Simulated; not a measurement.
## Electronic structure of C$_{4}$H$_{10}$GaN (SMILES CC#[N+][GaH-]([CH3])[CH3]) in real space

```xyz
16

C     0.9266   -1.4331    2.9105
C     0.6574   -0.6716    1.7134
N     0.4456   -0.0663    0.7657
Ga    0.0315    1.0745   -1.0505
C     0.5975   -0.2971   -2.3741
C    -1.9130    1.3682   -0.7575
H    -0.0006   -1.5927    3.4628
H     1.3560   -2.4000    2.6442
H     1.6310   -0.8900    3.5422
H     1.0255    2.2711   -0.7396
H    -0.0179   -1.1982   -2.3079
H     0.4922    0.0972   -3.3891
H     1.6440   -0.5825   -2.2426
H    -2.4635    0.4241   -0.7333
H    -2.3274    1.9677   -1.5734
H    -2.1079    1.9063    0.1733
```

Geometry: PBE0-D4/def2-TZVP.

The calculation used an electronic-structure code, RKS PBE0-D4/def2-TZVPP.

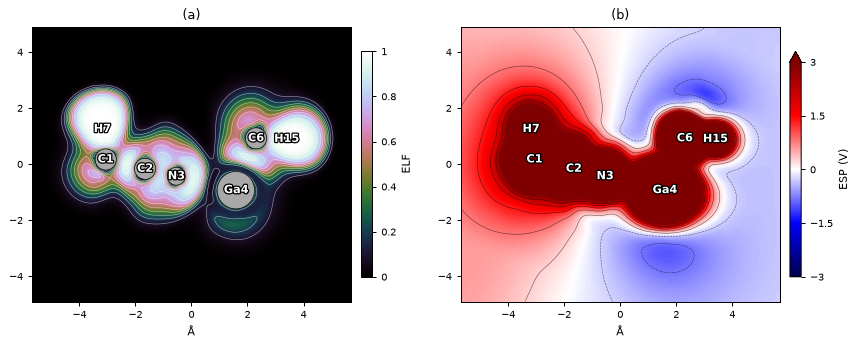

Figure 1. (a) ELF; (b) molecular electrostatic potential on the plane of atoms C2, C1 and H7. Grey discs cover the atomic cores in the ELF map.

> Interpret the plot.

Atoms in the plane: C, N, Ga and H.
C–N (1.14 Å): the ELF peaks at about 0.85 between the atoms: a multiple bond.
C–C (1.44 Å): the ELF peaks at about 0.95 between the atoms, as expected for a covalent bond.
C–Ga (1.99 Å): the ELF peaks at about 0.90 in the valence shell of C, 0.6 Å from its nucleus, and is about 0.55 at the midpoint.
Ga–N (2.18 Å): the ELF peaks at about 0.95 in the valence shell of N, 0.6 Å from its nucleus, and is about 0.20 at the midpoint.
C–H (1.09 Å): the ELF climbs to about 1 towards the hydrogen, as it does in any bond to H; a covalent bond by its length.
In this plane, outside the dense part of the molecule, the potential is most negative (−1.1 V) near C6.

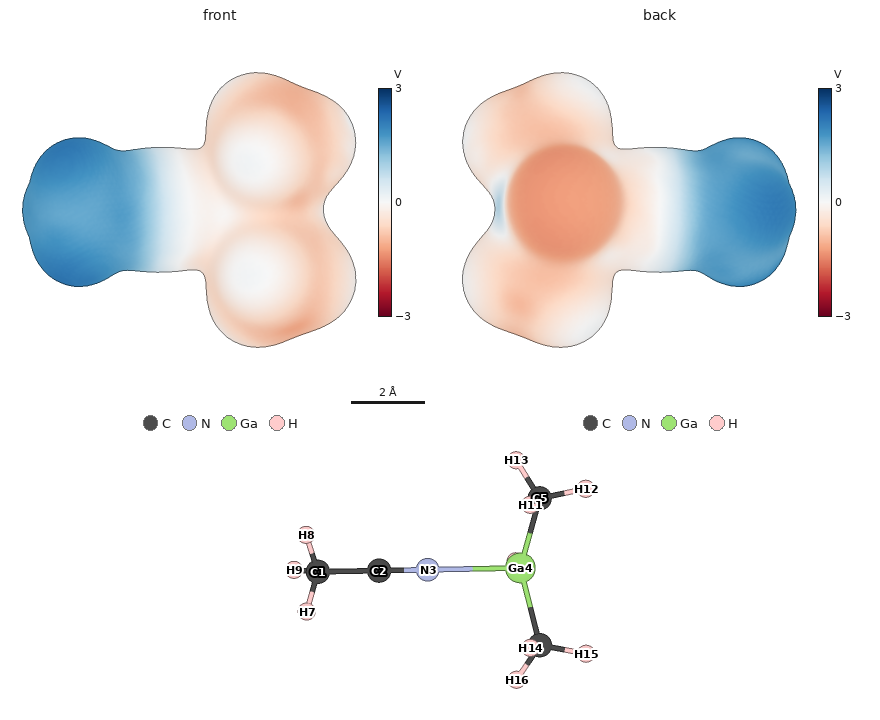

Figure 2. The molecular electrostatic potential painted on the density surface at 0.002 e/bohr³, seen from the front and from behind; red is negative and blue positive. The bare structure is drawn below in the same view.

> Which sites attract a positive test charge, and which a negative one?

A positive charge is drawn to the negative regions and a negative charge to the positive ones. The most negative region (about −1.3 V, or −30 kcal/mol for a unit charge) lies over H10, the most positive (about +2.1 V, or +48 kcal/mol for a unit charge) over H7, H8 and H9.

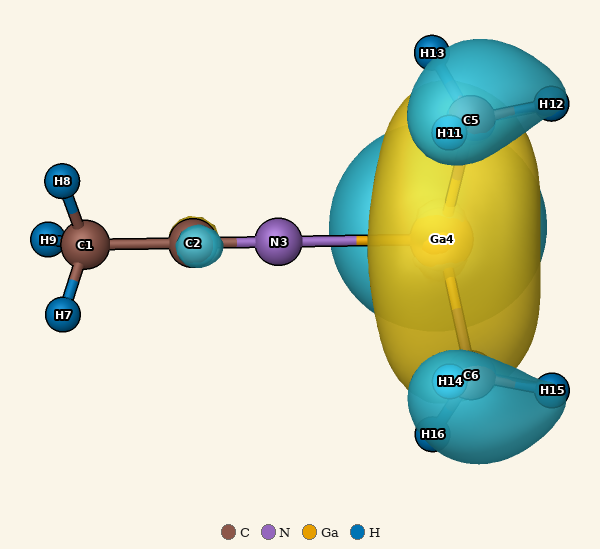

Figure 3. The HOMO−1 at ±0.08 Å⁻³ᐟ² (yellow and cyan are the two phases), seen across its widest extent.

> Where does this orbital lie, and at what energy?

By Hirshfeld shares it lies mainly on H10 (about 35 %), Ga4 (about 30 %), C5 (about 10 %) and C6 (about 10 %). Its energy is −6.80 eV.

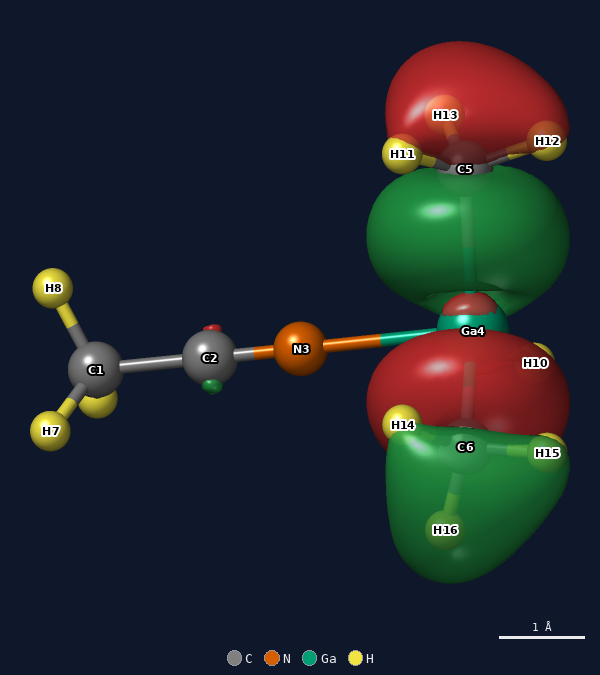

Figure 4. One frontier orbital at ±0.1 Å⁻³ᐟ² (green and red are the two phases), seen at a tilt.

> Which orbital is it: HOMO or LUMO?

The HOMO, at −6.66 eV. It lies mainly on C5 (about 30 %), C6 (about 30 %) and Ga4 (about 25 %).

Time and hardware: the PBE0-D4/def2-TZVPP single point behind this (16 atoms in its input) took 11 s on 4 threads of Arm Neoverse V1. The command was `dft run in.yaml --threads 4 --pin off --events-out ev --progress --plain --max-ram 11315MiB`. The host was shared with other jobs. The program was a development build.
